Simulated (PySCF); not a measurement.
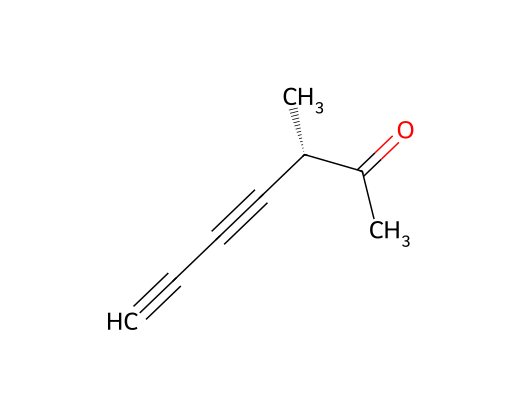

The drawing above gives the connectivity. Computed geometry: PBE0-D3(BJ)/def2-SVP optimisation. No frequency run is at hand to confirm it as a minimum.

What does the molecule look like in three dimensions?

Formula C8H8O. As SMILES it reads `C#CC#C[C@H](C)C(C)=O`. It has no ring. Among its groups: ketone, alkyne. The point group is C1. Coordination: 4 C linear; 3 C tetrahedral; 1 C trigonal planar.

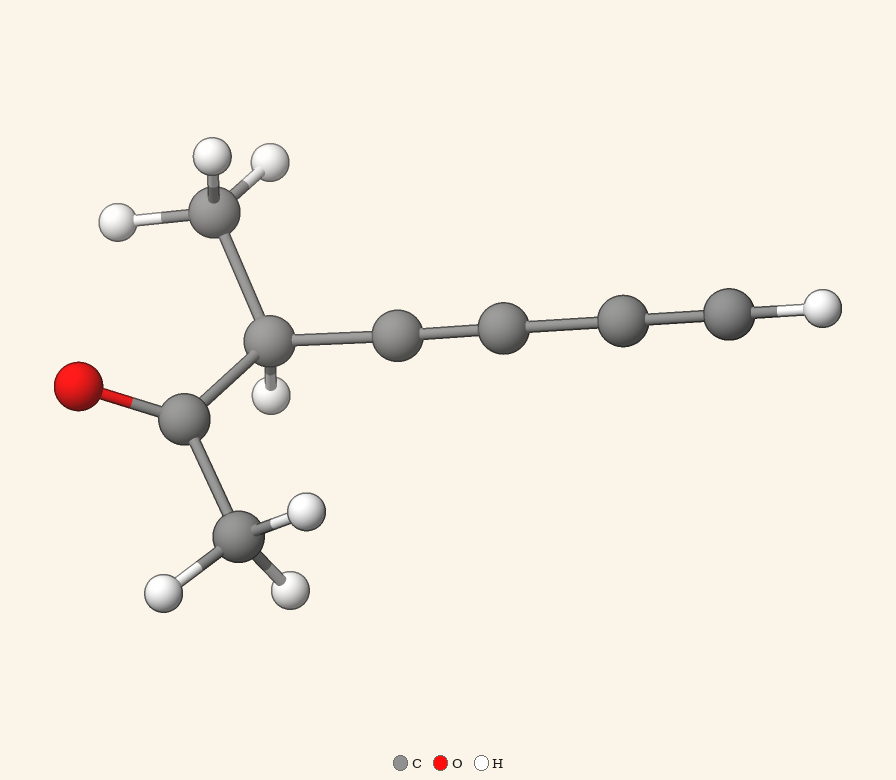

The PBE0-D3(BJ)/def2-SVP geometry optimisation behind this (17 atoms in its input) took 3.4 min of wall time on one thread (processor not recorded).
